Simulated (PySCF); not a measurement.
**C2H11NOSi2: NMR shielding calculation**

C2H11NOSi2, computed with GIAO HSE06/3-21G NMR shielding, non-relativistic, gas phase (PySCF 2.14.0).

The run did not end well. The geometry comes from this level: GFN2-xTB, altered.

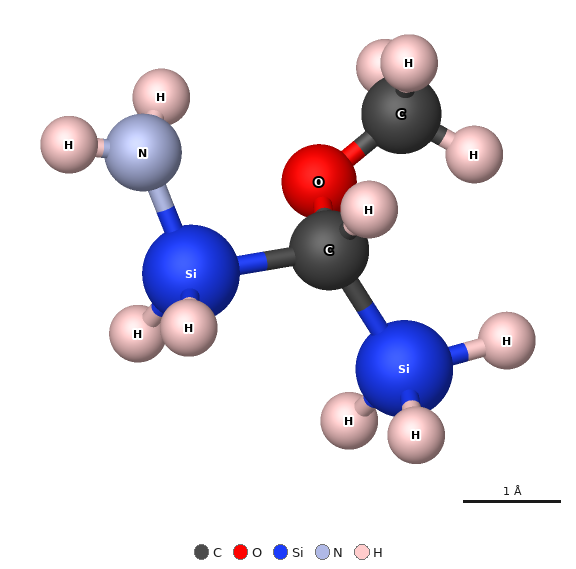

*The input geometry (ball-and-stick view, seen at a tilt).*

Bond lengths as drawn: C–H 0.87 to 0.88 Å, C–O 1.12 to 1.15 Å, C–Si 1.52 to 1.53 Å, H–N 0.81 Å, H–Si 1.17 to 1.18 Å and N–Si 1.38 Å.

## Input file
```
{"job": {"kind": "nmr", "xc": "HSE06", "basis": "3-21G", "pop": true, "scf": {"max_cycle": 1}}, "charge": 0, "multiplicity": 1}
C     -1.311980     0.040117     1.188066
O     -0.367642    -0.347133     0.733362
C     -0.120953     0.102920    -0.301103
Si    -0.817120    -0.707581    -1.385554
Si     1.405697     0.115810    -0.351599
N      1.779769     0.837746     0.760134
H     -1.267193     0.907496     1.324898
H     -1.408918    -0.366278     1.953298
H     -2.010289    -0.124571     0.683633
H     -0.397510     0.936138    -0.315924
H     -0.436804    -1.811638    -1.337584
H     -0.582862    -0.213392    -2.420408
H     -1.980650    -0.708681    -1.224312
H      1.787194     0.719374    -1.280314
H      1.787158    -0.994594    -0.399248
H      2.563061     0.932898     0.923223
H      1.373444     0.690992     1.441505
```

The first line tells a small driver script what to run in PySCF; the rest is the geometry in Å.

Run on 1 CPU thread, shared host.

Command:
```bash
OMP_NUM_THREADS=1 python <driver script> task.json out
```

## The program's output
```
final grid: 127560 points
cycle   1  E = -785.6933171461  dE =  4.829e+00  |g| = 9.228e-01  |ddm| = 4.471e+00
SCF not converged, last energy = -785.6933171461
```

## What the run reported

| quantity | value |
| --- | --- |
| outcome | not converged |
| total energy | −785.693317 hartree |
| HOMO | −9.36 eV |
| LUMO | −0.52 eV |
| dipole moment | 1.23 D |
| wall time | 4 s |
| peak memory | 0.56 GiB |

## What went wrong

Some settings of this run were drawn to be unusual or wrong. The run did not converge. At least one of its steps failed, so the values that rest on that step are not results.

Hardware: one thread of Arm Neoverse N1. The machine was shared with other jobs.
